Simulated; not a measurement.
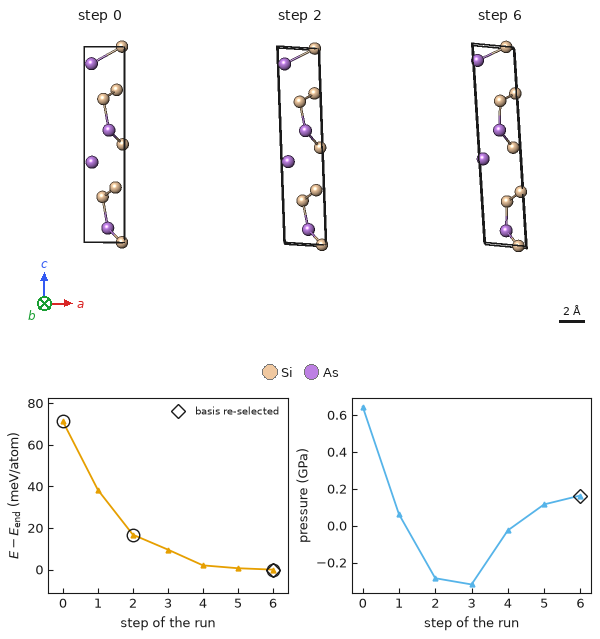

Frames of a relaxation of crystalline Si₃As₂ (a generated structure, set up in P1) (coarse preliminary run), marked on the history of the run. Style: ball-and-stick. Shown: the cell of the calculation, along the b axis.

All numbers below come from an electronic-structure code, DFT PBE, scalar-relativistic, plane waves, PAW.

Input
```yaml
crystal:
  lattice:
    - [3.7054751428, 0.0, 0.0]
    - [1.7646019209, 3.3984775552, 0.0]
    - [0.6677348404, 1.4959119255, 15.9372625768]
  atoms:
    - { symbol: Si, position: [0.4779333675, 0.3368738929, 0.7330010935] }
    - { symbol: Si, position: [0.457655551, 0.8378597817, 0.2325570315] }
    - { symbol: Si, position: [0.8070504547, 0.6746732927, 0.7801283593] }
    - { symbol: Si, position: [0.7792245448, 0.1816092257, 0.2812228397] }
    - { symbol: Si, position: [0.9385514006, 0.1309006998, 0.0013652856] }
    - { symbol: Si, position: [0.9568847861, 0.6396385681, 0.5018628221] }
    - { symbol: As, position: [0.1836068714, 0.5525598614, 0.913035555] }
    - { symbol: As, position: [0.1964047787, 0.0701934451, 0.4097756314] }
    - { symbol: As, position: [0.6159108891, 0.2900235636, 0.5737735428] }
    - { symbol: As, position: [0.586777356, 0.7856676689, 0.0732778392] }
basis:
  ecutwfc: 420
kpoints:
  mp_grid: { grid: [6, 6, 1] }
hamiltonian:
  xc: pbe
scf:
  occupations: { method: gaussian, width: 0.1 }
  lower_state_search: "off"
output:
  forces: true
  stress: true
  eigenvalues: true
relax:
  adjacent_minimum: "off"
  f_tol: 0.04
  max_steps: 70
  cell: { stress_tol: 0.4 }
```

Launched with:
```bash
dft run input.yaml --threads 1 --pin off --max-ram 2560MiB --backend cpu --events-out ev --progress --plain --runs-dir out
```

Question: Describe the path.

Answer: The largest move relative to the cell is that of Si4, 0.64 Å roughly along [3 −1 0]. Largest moves by element: Si 0.64 Å, As 0.47 Å. Cell: a 3.705 → 3.851 Å (+3.9 %), b 3.829 → 3.818 Å (−0.3 %), c 16.021 → 16.262 Å (+1.5 %), α 84.1° → 89.9°, β 87.6° → 96.5°, γ 62.6° → 60.4°. Volume +2.7 %. Some distances before and after: Si4–As8 3.064 → 4.408 Å, Si2–As8 3.047 → 3.774 Å, Si1–As7 3.096 → 3.780 Å, Si6–As8 2.899 → 2.580 Å. Bond angles that change, for instance: Si2–Si4–As8 77.1° → 105.5°, Si1–Si3–As7 79.8° → 105.7°, Si3–As7–Si5 147.2° → 122.9°. The space group, which depends on the tolerance, stays P1 (No. 1). The energy falls by 71.2 meV per atom in 5 accepted moves (6 points after the start). Largest force component: 1.2 eV/Å at the start, 0.034 eV/Å at the end. Pressure: 0.65 GPa at the start and 0.16 GPa at the end. The SCF was repeated once at an unchanged geometry on a basis and grid sized afresh for the cell, which shifted the energy by 0.7 meV per atom at most. Energy changes below include the shifts from bases selected anew. From step 0 to 2: As atoms move most (0.21 Å), volume +1.4 %, energy −54.4 meV per atom. From step 2 to 6: Si4 moves most (0.49 Å), volume +1.3 %, energy −16.8 meV per atom.

| step | E − E(0), meV/atom | largest force component, eV/Å | pressure, GPa | volume, Å³/atom | note |
| --- | --- | --- | --- | --- | --- |
| 0 | 0.00 | 1.1937 | 0.65 | 20.070 |  |
| 1 | -32.90 | 0.3820 | 0.06 | 20.154 |  |
| 2 | -54.45 | 0.2581 | -0.28 | 20.353 |  |
| 3 | -61.62 | 0.3891 | -0.32 | 20.668 |  |
| 4 | -69.19 | 0.0552 | -0.03 | 20.600 |  |
| 5 | -70.57 | 0.0349 | 0.12 | 20.616 |  |
| 6 | -71.24 | 0.0342 | 0.16 | 20.616 | same geometry, new basis |

Time and hardware: the PBE cell relaxation behind this (10 atoms in its input) needed 2.5 min on one thread of Intel Xeon at 2.7 GHz, with a peak memory of 0.51 GiB. The host was shared, and the program was a development build.
